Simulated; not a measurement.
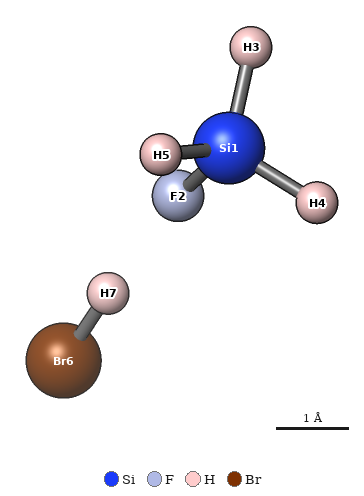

The input geometry (ball-and-stick view, seen at an oblique angle; atoms are numbered from 1 in the order of the input). Bond lengths as drawn: Br–H 1.41 Å, F–Si 1.62 Å and H–Si 1.47 Å.

**SiH4BrF: nudged elastic band**

The run: nudged elastic band of SiH4BrF. Method and program: RHF/def2-SVP.

It belongs to a series of runs on one base structure; here: band between the two ends. Figures and captions count atoms from 1; the log counts them from 0 in places.

**Input**
```yaml
crystal:
  periodic: [false, false, false]
  atoms:
    - { symbol: Si, position_ang: [0.483293, 0.0, -0.404383] }
    - { symbol: F, position_ang: [-0.549199, 0.0, 0.845681] }
    - { symbol: H, position_ang: [1.850762, 0.0, 0.141168] }
    - { symbol: H, position_ang: [0.228306, 1.214397, -1.196961] }
    - { symbol: H, position_ang: [0.228306, -1.214397, -1.196961] }
    - { symbol: Br, position_ang: [-3.53434, 0.0, 2.885755] }
    - { symbol: H, position_ang: [-2.338131, 0.0, 2.139] }
basis:
  gaussian: { orbitals: def2-SVP }
hamiltonian:
  xc: hf
neb:
  order_check: false
  images: 5
  f_tol: 0.03
  max_iterations: 60
  final_atoms:
    - { symbol: Si, position_ang: [-0.22209482, 0.0, -0.62491384] }
    - { symbol: F, position_ang: [-0.46015218, 0.0, 3.25075095] }
    - { symbol: H, position_ang: [0.73384743, 0.0, 0.49150832] }
    - { symbol: H, position_ang: [-0.09379387, 1.212437, -1.44996616] }
    - { symbol: H, position_ang: [-0.09379387, -1.212437, -1.44996616] }
    - { symbol: Br, position_ang: [-2.296466, 0.0, 0.26536273] }
    - { symbol: H, position_ang: [-1.19854968, 0.0, 2.73052315] }
  initial_path:
    images:
      - { positions_ang: [[0.483293, 0.0, -0.404383], [-0.549199, 0.0, 0.845681], [1.850762, 0.0, 0.141168], [0.228306, 1.214397, -1.196961], [0.228306, -1.214397, -1.196961], [-3.53434, 0.0, 2.885755], [-2.338131, 0.0, 2.139]] }
      - { positions_ang: [[0.33537769, 0.0, -0.25325273], [-0.41168201, 0.0, 1.22411734], [1.71877956, 0.0, -0.00926759], [-0.04818033, 1.20673133, -0.96385441], [-0.04818033, -1.20673133, -0.96385441], [-3.19014776, 0.0, 2.13838933], [-1.98696983, 0.0, 2.04102147]] }
      - { positions_ang: [[0.18746238, 0.0, -0.10212246], [-0.27416501, 0.0, 1.60255368], [1.58679713, 0.0, -0.15970318], [-0.32466666, 1.19906567, -0.73074782], [-0.32466666, -1.19906567, -0.73074782], [-2.84595553, 0.0, 1.39102366], [-1.63580866, 0.0, 1.94304294]] }
      - { positions_ang: [[0.03954708, 0.0, 0.0490078], [-0.13664802, 0.0, 1.98099002], [1.45481469, 0.0, -0.31013877], [-0.60115298, 1.1914, -0.49764123], [-0.60115298, -1.1914, -0.49764123], [-2.50176329, 0.0, 0.64365799], [-1.28464749, 0.0, 1.84506441]] }
      - { positions_ang: [[-0.04766689, 0.0, -0.17563274], [-0.24448274, 0.0, 2.40424367], [1.21449227, 0.0, -0.04292307], [-0.43203328, 1.19841233, -0.81508287], [-0.43203328, -1.19841233, -0.81508287], [-2.43333086, 0.0, 0.51755957], [-1.25594822, 0.0, 2.14021732]] }
      - { positions_ang: [[-0.13488085, 0.0, -0.40027329], [-0.35231746, 0.0, 2.82749731], [0.97416985, 0.0, 0.22429263], [-0.26291358, 1.20542467, -1.13252452], [-0.26291358, -1.20542467, -1.13252452], [-2.36489843, 0.0, 0.39146115], [-1.22724895, 0.0, 2.43537024]] }
      - { positions_ang: [[-0.22209482, 0.0, -0.62491384], [-0.46015218, 0.0, 3.25075095], [0.73384743, 0.0, 0.49150832], [-0.09379387, 1.212437, -1.44996616], [-0.09379387, -1.212437, -1.44996616], [-2.296466, 0.0, 0.26536273], [-1.19854968, 0.0, 2.73052315]] }
```

Run as:
```bash
dft run input.yaml --threads 1 --pin off --max-ram 2048MiB --backend cpu --events-out ev --progress --plain --runs-dir out
```

**Log**
```
Engine: dft, aarch64-unknown-linux-gnu
Functional definition: HF
  exchange = exact_x
  correlation = 0
853 factors; integrals over basis functions are off by at most 4.6e-4 eV
mean field evaluation 1: about -80617.1401 eV, gradient 2.5e1 eV
mean field evaluation 2: about -80617.1517 eV, gradient 2.5e1 eV
mean field evaluation 4: about -80618.6440 eV, gradient 2.2e0 eV
mean field evaluation 8: about -80618.6638 eV, gradient 7.2e-5 eV
mean field -80618.66382068 eV, -2962.6812501169 hartree, gradient 2.0e-5 eV, S^2 0.000000; 0 other end points of the search recorded, 0 dependent functions left out
the calculation of the forces begins
reference -80618.66382068 eV, -2962.6812501169 hartree; 31, 31 occupied and 53, 53 virtual orbitals, 853 factors
856 factors; integrals over basis functions are off by at most 1.3e-3 eV
mean field evaluation 16: about -80618.1981 eV, gradient 1.9e0 eV
mean field -80618.21608742 eV, -2962.6647962233 hartree, gradient 2.9e-5 eV, S^2 0.000000; 0 other end points of the search recorded, 0 dependent functions left out
[... from here on the field's lines of each further geometry are left out, up to the last ...]
NEB iter   1: max|band force component| = 9.986e0 eV/Å  barrier→ = 3.2341 eV  barrier← = 2.7863 eV  Δτ_max = 0.1972 Å  (235 SCF iters)
NEB iter   2: max|band force component| = 2.291e0 eV/Å  barrier→ = 2.4457 eV  barrier← = 1.9980 eV  Δτ_max = 0.2000 Å  (159 SCF iters)
NEB iter   3: max|band force component| = 1.791e0 eV/Å  barrier→ = 1.9880 eV  barrier← = 1.5402 eV  Δτ_max = 0.2000 Å  (162 SCF iters)
NEB iter   4: max|band force component| = 2.056e0 eV/Å  barrier→ = 2.0124 eV  barrier← = 1.5647 eV  Δτ_max = 0.0998 Å  (160 SCF iters)
NEB iter   5: max|band force component| = 2.081e0 eV/Å  barrier→ = 2.0072 eV  barrier← = 1.5595 eV  Δτ_max = 0.0469 Å  (155 SCF iters)
NEB iter   6: max|band force component| = 1.553e0 eV/Å  barrier→ = 1.9945 eV  barrier← = 1.5468 eV  Δτ_max = 0.1000 Å  (149 SCF iters)
NEB iter   7: max|band force component| = 7.381e-1 eV/Å  barrier→ = 1.9742 eV  barrier← = 1.5265 eV  Δτ_max = 0.0807 Å  (150 SCF iters)
NEB iter   8: max|band force component| = 1.417e0 eV/Å  barrier→ = 2.0023 eV  barrier← = 1.5546 eV  Δτ_max = 0.0401 Å  (157 SCF iters)
NEB iter   9: max|band force component| = 3.690e-1 eV/Å  barrier→ = 2.0043 eV  barrier← = 1.5566 eV  CI = image 4  Δτ_max = 0.0805 Å  (148 SCF iters)
NEB iter  10: max|band force component| = 3.078e-1 eV/Å  barrier→ = 2.0586 eV  barrier← = 1.6108 eV  CI = image 4  Δτ_max = 0.0628 Å  (158 SCF iters)
NEB iter  11: max|band force component| = 3.641e-1 eV/Å  barrier→ = 2.0743 eV  barrier← = 1.6266 eV  CI = image 4  Δτ_max = 0.0313 Å  (167 SCF iters)
NEB iter  12: max|band force component| = 2.018e-1 eV/Å  barrier→ = 2.0672 eV  barrier← = 1.6194 eV  CI = image 4  Δτ_max = 0.0187 Å  (160 SCF iters)
NEB iter  13: max|band force component| = 7.256e-2 eV/Å  barrier→ = 2.0633 eV  barrier← = 1.6155 eV  CI = image 4  Δτ_max = 0.0129 Å  (151 SCF iters)
NEB iter  14: max|band force component| = 7.021e-2 eV/Å  barrier→ = 2.0640 eV  barrier← = 1.6163 eV  CI = image 4  Δτ_max = 0.0117 Å  (136 SCF iters)
NEB iter  15: max|band force component| = 6.018e-2 eV/Å  barrier→ = 2.0640 eV  barrier← = 1.6163 eV  CI = image 4  Δτ_max = 0.0058 Å  (126 SCF iters)
the calculation of the forces begins
reference -80617.73234482 eV, -2962.6470190106 hartree; 31, 31 occupied and 53, 53 virtual orbitals, 855 factors
855 factors; integrals over basis functions are off by at most 1.4e-3 eV
mean field evaluation 704: about -80616.5783 eV, gradient 2.1e-1 eV
mean field -80616.60008279 eV, -2962.6054091485 hartree, gradient 1.7e-5 eV, S^2 0.000000; 1 other end points of the search recorded, 0 dependent functions left out
the calculation of the forces begins
reference -80616.60008279 eV, -2962.6054091485 hartree; 31, 31 occupied and 53, 53 virtual orbitals, 855 factors
NEB iter  16: max|band force component| = 2.679e-2 eV/Å  barrier→ = 2.0637 eV  barrier← = 1.6160 eV  CI = image 4  Δτ_max = 0.0000 Å  (281 SCF iters)
```

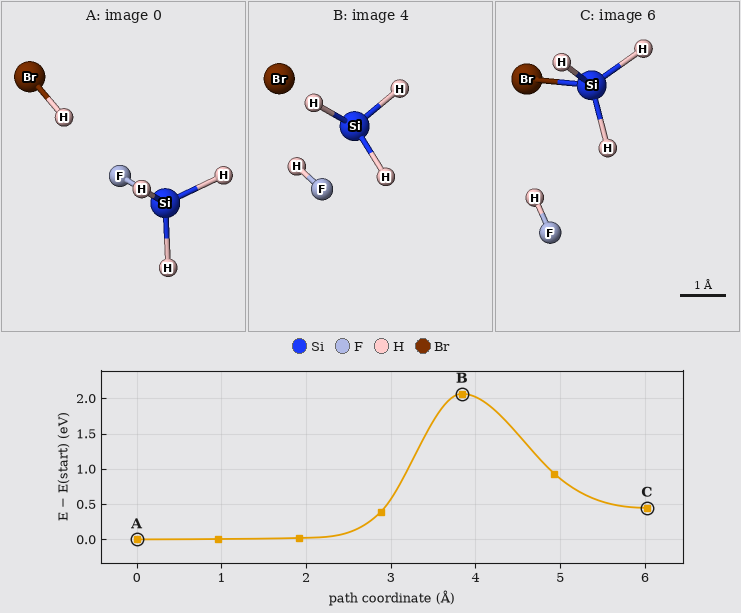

Images of the last band (counted from 0; ball-and-stick, seen at a tilt) above the energy along the path; the line is a cubic interpolation that uses the forces. The highest image is number 4, 2.064 eV above the start and 1.616 eV above the end (the climbing image); the end lies 0.448 eV above the start. The path is 6.02 Å long. The band converged in 16 iterations.

```
Total energy: -80616.60008279 eV, -2962.6054091485 hartree
Atom 0 at    -0.097140    -0.000000    -0.089122 Å, force    -0.014915    -0.000000     0.028074 eV/Å
Atom 1 at    -0.216678    -0.000000     1.884219 Å, force    -0.011086     0.000000    -0.009530 eV/Å
Atom 2 at     1.350855    -0.000000     0.200818 Å, force     0.009689    -0.000000    -0.007497 eV/Å
Atom 3 at    -0.402353     1.274455    -0.736262 Å, force     0.003690     0.000827    -0.005068 eV/Å
Atom 4 at    -0.402353    -1.274455    -0.736262 Å, force     0.003690    -0.000827    -0.005068 eV/Å
Atom 5 at    -2.693170    -0.000000     0.682609 Å, force    -0.005853     0.000000    -0.005443 eV/Å
Atom 6 at    -1.170164     0.000000     2.007299 Å, force     0.014785    -0.000000     0.004532 eV/Å
Dipole moment:     0.702880    -0.000000    -0.034520 e Å
this run last wrote the band of iteration 16 to [file]
```

**The last band as extended XYZ (Å, eV, eV/Å)**
```
7
Properties=species:S:1:pos:R:3:forces:R:3 image=0 energy=-80618.66382
Si    0.4833    0.0000   -0.4044   -0.0024   0.0000  -0.0017
F    -0.5492    0.0000    0.8457    0.0017   0.0000   0.0001
H     1.8508    0.0000    0.1412   -0.0018   0.0000   0.0020
H     0.2283    1.2144   -1.1970    0.0015  -0.0003  -0.0008
H     0.2283   -1.2144   -1.1970    0.0015   0.0003  -0.0008
Br   -3.5343    0.0000    2.8858    0.0015   0.0000   0.0006
H    -2.3381    0.0000    2.1390   -0.0019   0.0000   0.0006
7
Properties=species:S:1:pos:R:3:forces:R:3 image=1 energy=-80618.65847
Si    0.4506    0.0000   -0.2970    0.0009   0.0000  -0.0012
F    -0.1813    0.0000    1.1965   -0.0028   0.0000  -0.0022
H     1.9167    0.0000   -0.1645    0.0010   0.0000   0.0023
H    -0.0203    1.2148   -0.9828    0.0023   0.0000  -0.0024
H    -0.0203   -1.2148   -0.9828    0.0023   0.0000  -0.0024
Br   -3.5859    0.0000    2.3238   -0.0021   0.0000   0.0059
H    -2.1907    0.0000    2.1201   -0.0017   0.0000   0.0000
7
Properties=species:S:1:pos:R:3:forces:R:3 image=2 energy=-80618.64301
Si    0.3760    0.0000   -0.1538    0.0088   0.0000  -0.0042
F     0.0784    0.0000    1.4404    0.0012   0.0000  -0.0061
H     1.8372    0.0000   -0.3328    0.0094   0.0000  -0.0053
H    -0.2276    1.2157   -0.7239    0.0089  -0.0001  -0.0041
H    -0.2276   -1.2157   -0.7239    0.0089   0.0001  -0.0041
Br   -3.4009    0.0000    1.6261   -0.0212   0.0000   0.0182
H    -2.0666    0.0000    2.0812   -0.0160   0.0000   0.0056
7
Properties=species:S:1:pos:R:3:forces:R:3 image=3 energy=-80618.27689
Si    0.1684    0.0000   -0.0354    0.4194   0.0000   0.1048
F     0.0246    0.0000    1.6026    0.2365   0.0000  -0.3747
H     1.6189    0.0000   -0.1550    0.4022   0.0000  -0.3680
H    -0.4228    1.2183   -0.6200    0.0594  -0.0794   0.1719
H    -0.4228   -1.2183   -0.6200    0.0594   0.0794   0.1719
Br   -2.8943    0.0000    1.1220   -0.3049   0.0000   0.4649
H    -1.7030    0.0000    1.9192   -0.8720   0.0000  -0.1707
7
Properties=species:S:1:pos:R:3:forces:R:3 image=4 energy=-80616.60008
Si   -0.0971    0.0000   -0.0891   -0.0149   0.0000   0.0281
F    -0.2167    0.0000    1.8842   -0.0111   0.0000  -0.0095
H     1.3509    0.0000    0.2008    0.0097   0.0000  -0.0075
H    -0.4024    1.2745   -0.7363    0.0037   0.0008  -0.0051
H    -0.4024   -1.2745   -0.7363    0.0037  -0.0008  -0.0051
Br   -2.6932    0.0000    0.6826   -0.0059   0.0000  -0.0054
H    -1.1702    0.0000    2.0073    0.0148   0.0000   0.0045
7
Properties=species:S:1:pos:R:3:forces:R:3 image=5 energy=-80617.73234
Si   -0.2372    0.0000   -0.3494   -0.1789   0.0000  -0.2912
F    -0.2807    0.0000    2.5162    0.0261   0.0000   0.6302
H     0.9698    0.0000    0.4935   -0.4017   0.0000   0.1785
H    -0.2513    1.2577   -1.0985    0.0811  -0.0180  -0.3797
H    -0.2513   -1.2577   -1.0985    0.0811   0.0180  -0.3797
Br   -2.4155    0.0000    0.4403    0.2919   0.0000  -0.1102
H    -1.1647    0.0000    2.3097    0.1004   0.0000   0.3522
7
Properties=species:S:1:pos:R:3:forces:R:3 image=6 energy=-80618.21609
Si   -0.2221    0.0000   -0.6249   -0.0088   0.0000   0.0012
F    -0.4602    0.0000    3.2508   -0.0030   0.0000   0.0022
H     0.7338    0.0000    0.4915    0.0018   0.0000  -0.0036
H    -0.0938    1.2124   -1.4500   -0.0001   0.0027   0.0033
H    -0.0938   -1.2124   -1.4500   -0.0001  -0.0027   0.0033
Br   -2.2965    0.0000    0.2654    0.0062   0.0000  -0.0061
H    -1.1986    0.0000    2.7305    0.0040   0.0000  -0.0003
```

**Summary**

| quantity | value |
| --- | --- |
| outcome | converged |
| highest image above the start | 2.064 eV |
| highest image above the end | 1.616 eV |
| hardware | 1 thread of Arm Neoverse V1, 24 GiB of memory available, shared host |
| wall time | 2.1 min |
| peak memory | 0.18 GiB |

Whether the highest image is a saddle point, and of what order, was not checked.
